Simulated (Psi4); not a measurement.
# WCl6 (SMILES Cl[W](Cl)(Cl)(Cl)(Cl)Cl): revPBE/def2-SVP (core potential)

What is the vertical ionisation energy of WCl6 at revPBE/def2-SVP (core potential)? 

Program for the calculation: Psi4 1.11.

3 further runs of the same task are left out: 3 that didn't finish.

## Step 1: The structure to begin with

The species is WCl6 (7 atoms), meant as a singlet with charge 0. SMILES: `Cl[W](Cl)(Cl)(Cl)(Cl)Cl`. Geometry: relaxed at PBE0-D4/def2-TZVP.

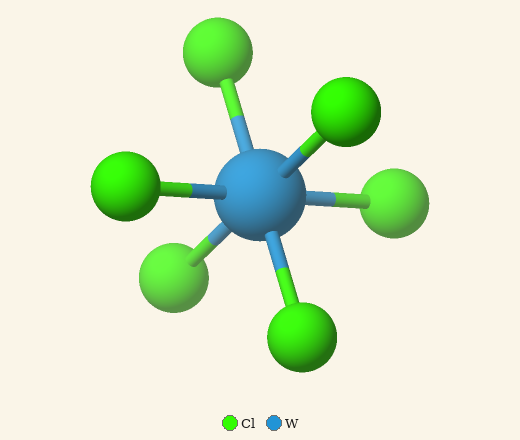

The structure, seen from a chosen angle (chlorine green, tungsten blue).

## Step 2: Energy and forces at revPBE/def2-SVP (core potential)

File calc.in:

```
memory 2200 MB

molecule system {
  0 1
  Cl
  W 1 r2
  Cl 2 r3 1 a3
  Cl 2 r4 1 a4 3 d4
  Cl 2 r5 4 a5 1 d5
  Cl 2 r6 4 a6 5 d6
  Cl 2 r7 4 a7 5 d7

  r2 = 2.287332
  r3 = 2.28733
  a3 = 89.99918
  r4 = 2.287328
  a4 = 90.00014
  d4 = -179.99941
  r5 = 2.287341
  a5 = 89.99957
  d5 = 179.99921
  r6 = 2.28733
  a6 = 90.00055
  d6 = 89.99957
  r7 = 2.28733
  a7 = 89.99959
  d7 = -89.9997
  units angstrom
  symmetry c1
}

set basis def2-SVP
set puream true
set e_convergence 1e-09
set d_convergence 1e-08
set scf_type pk
set dft_radial_points 99
set dft_spherical_points 590

result, w = gradient("revpbe", return_wfn=True)
oeprop(w, "MULLIKEN_CHARGES", "WIBERG_LOWDIN_INDICES", "MAYER_INDICES")
print_variables()
```

Started as:

```
$ psi4 -i calc.in -o calc.out -n 1
```

calc.out:

```text
[...]
    !!!  WARNING: ECP capability is in beta. Please check occupations closely.  !!!
[...]
  Running in c1 symmetry.
[...]
  Nuclear repulsion =  997.990851375990360
[...]
  Multiplicity = 1
[...]
  Nalpha       = 58
  Nbeta        = 58
[...]
    Number of basis functions: 140
[...]
   @RKS iter   1: -2826.64487430128611    4.20452e-01   7.22612e-03 DIIS/ADIIS
[...]
   @RKS iter  13: -2827.23005732629190   -5.45697e-12   1.14578e-09 DIIS
[...]
  @RKS Final Energy: -2827.23005732629190
   => Energetics <=
    Nuclear Repulsion Energy =            997.9908513759903599
    One-Electron Energy =               -5915.1779810739662935
    Two-Electron Energy =                2266.5900073053508095
    DFT Exchange-Correlation Energy =    -176.6329349336666326
    Empirical Dispersion Energy =           0.0000000000000000
    VV10 Nonlocal Energy =                  0.0000000000000000
    Total Energy =                      -2827.2300573262918988
[...]
 Multipole Moments:
 ------------------------------------------------------------------------------------
     Multipole            Electronic (a.u.)      Nuclear  (a.u.)        Total (a.u.)
 ------------------------------------------------------------------------------------
 L = 1.  Multiply by 2.5417464519 to convert [e a0] to [Debye]
 Dipole X            :         -0.0001041            0.0001011           -0.0000031
 Dipole Y            :         -0.0000483            0.0000505            0.0000022
 Dipole Z            :         -0.0001602            0.0001392           -0.0000210
 Magnitude           :                                                    0.0000213
[...]
  -Total Gradient:
     Atom            X                  Y                   Z
    ------   -----------------  -----------------  -----------------
       1        0.000006334125     0.000006296674     0.017690245079
       2       -0.000000129614     0.000000451090    -0.000002272576
       3        0.000016125361     0.017691618847     0.000013323404
       4       -0.000016370603    -0.017692439328    -0.000013955804
       5       -0.000005741092    -0.000005984142    -0.017687562503
       6        0.017688297000     0.000006960946    -0.000005076272
       7       -0.017688514819    -0.000006912403     0.000005299863
[...]
  Mulliken Charges: (a.u.)
   Center  Symbol    Alpha    Beta     Spin     Total
       1    CL     8.55366  8.55366  0.00000 -0.10732
       2     W     6.67805  6.67805  0.00000  0.64391
       3    CL     8.55366  8.55366  0.00000 -0.10732
       4    CL     8.55366  8.55366  0.00000 -0.10732
       5    CL     8.55366  8.55366  0.00000 -0.10733
       6    CL     8.55366  8.55366  0.00000 -0.10731
       7    CL     8.55366  8.55366  0.00000 -0.10731
   Total alpha = 58.00000, Total beta = 58.00000, Total charge =  0.00000
  Mayer Bond Indices:
[...]
```

Wall time 74 s (1 thread of Intel Xeon Platinum 8259CL at 2.50GHz (Skylake/Cascade Lake), shared host); peak memory 1.1 GiB.

## Step 3: The doublet cation: the energy at U-revPBE/def2-SVP (core potential)

File cl6w.py:

```python
import psi4

psi4.set_memory(2200000000)
psi4.set_num_threads(1)
psi4.core.set_output_file('run.log', False)

geom = psi4.geometry("""
1 2
Cl    -2.48402609    -2.77778402     2.19019258
W      0.00000000     0.00000000     0.00000000
Cl     2.10309510     0.99210622     3.64363763
Cl    -2.10315179    -0.99210622    -3.64359984
Cl     2.48406389     2.77774623    -2.19023037
Cl    -2.84417010     3.15965987     0.78142065
Cl     2.84420789    -3.15962208    -0.78143955
units au
symmetry c1
no_reorient
no_com
""")

psi4.set_options({
    'basis': 'def2-SVP',
    'reference': 'uks',
    'puream': True,
    'e_convergence': 1e-09,
    'd_convergence': 1e-08,
    'scf_type': 'pk',
    'dft_radial_points': 99,
    'dft_spherical_points': 590,
    'maxiter': 100,
})

energy_value = psi4.energy("revpbe", molecule=geom)
print('E =', round(energy_value, 9))
```

Started as:

```
$ python cl6w.py
```

run.log:

```text
[...]
    !!!  WARNING: ECP capability is in beta. Please check occupations closely.  !!!
[...]
  Running in c1 symmetry.
[...]
  Nuclear repulsion =  997.990865284864071
[...]
  Multiplicity = 2
[...]
  Nalpha       = 58
  Nbeta        = 57
[...]
    Number of basis functions: 140
[...]
   @UKS iter   1: -2826.25757394590619    7.27616e-01   7.13831e-03 ADIIS/DIIS
[...]
   @UKS iter  54: -2826.85156991196936   -9.09495e-13   6.15475e-09 DIIS
[...]
   @S^2 Observed:                7.553176289E-01
[...]
    Orbital Energies [Eh]
    ---------------------
    Alpha Occupied:
       1A   -100.888364     2A   -100.888350     3A   -100.888350
       4A   -100.888274     5A   -100.888273     6A   -100.888273
       7A     -9.411210     8A     -9.411206     9A     -9.411205
      10A     -9.411170    11A     -9.411169    12A     -9.411169
      13A     -7.230845    14A     -7.230841    15A     -7.230840
      16A     -7.230839    17A     -7.230838    18A     -7.230823
      19A     -7.230333    20A     -7.230332    21A     -7.230307
      22A     -7.230306    23A     -7.230305    24A     -7.230284
      25A     -7.226591    26A     -7.226590    27A     -7.226589
      28A     -7.226585    29A     -7.226575    30A     -7.226574
      31A     -3.187190    32A     -1.870145    33A     -1.870144
      34A     -1.869863    35A     -0.992761    36A     -0.966004
[...]
  @UKS Final Energy: -2826.85156991196936
   => Energetics <=
    Nuclear Repulsion Energy =            997.9908652848640713
    One-Electron Energy =               -5892.6470261207650765
    Two-Electron Energy =                2244.0532592321123957
    DFT Exchange-Correlation Energy =    -176.2486683081809531
    Empirical Dispersion Energy =           0.0000000000000000
    VV10 Nonlocal Energy =                  0.0000000000000000
    Total Energy =                      -2826.8515699119693636
[...]
 Multipole Moments:
 ------------------------------------------------------------------------------------
     Multipole            Electronic (a.u.)      Nuclear  (a.u.)        Total (a.u.)
 ------------------------------------------------------------------------------------
 L = 1.  Multiply by 2.5417464519 to convert [e a0] to [Debye]
 Dipole X            :         -0.0003259            0.0003213           -0.0000046
 Dipole Y            :         -0.0000059            0.0000000           -0.0000059
 Dipole Z            :          0.0003208           -0.0003213           -0.0000005
 Magnitude           :                                                    0.0000074
[...]
```

The script printed:

```text
E = -2826.851569912
```

Wall time 2.9 min (1 thread of Intel Xeon Platinum 8259CL at 2.50GHz (Skylake/Cascade Lake), shared host); peak memory 1.1 GiB.

## Step 4: What came out

Level: revPBE/def2-SVP (core potential).

| quantity | value |
| --- | --- |
| singlet WCl6: total energy | -2827.23006 Eh |
| singlet WCl6: dipole moment | 0.00 D |
| singlet WCl6: HOMO energy | -7.80 eV |
| singlet WCl6: LUMO energy | -5.57 eV |
| singlet WCl6: HOMO–LUMO gap | 2.22 eV |
| singlet WCl6: largest force on an atom | 0.910 eV/Å |
| doublet cation: total energy | -2826.85157 Eh |
| doublet cation: HOMO energy (highest over α and β) | -12.82 eV |
| doublet cation: LUMO energy (lowest over α and β) | -12.80 eV |
| doublet cation: ⟨S²⟩ | 0.755 |
| vertical ionisation energy (to the doublet cation) | 10.299 eV |

Removing an electron at fixed nuclei costs 10.30 eV (238 kcal/mol). The largest force (singlet WCl6) is 0.91 eV/Å: the shape isn't a stationary point for this species at this level. −ε(HOMO) before ionisation, 7.80 eV, is 2.50 eV below this ionisation energy. Mulliken charges (singlet WCl6) run from -0.11 on Cl5 to +0.64 on W2.
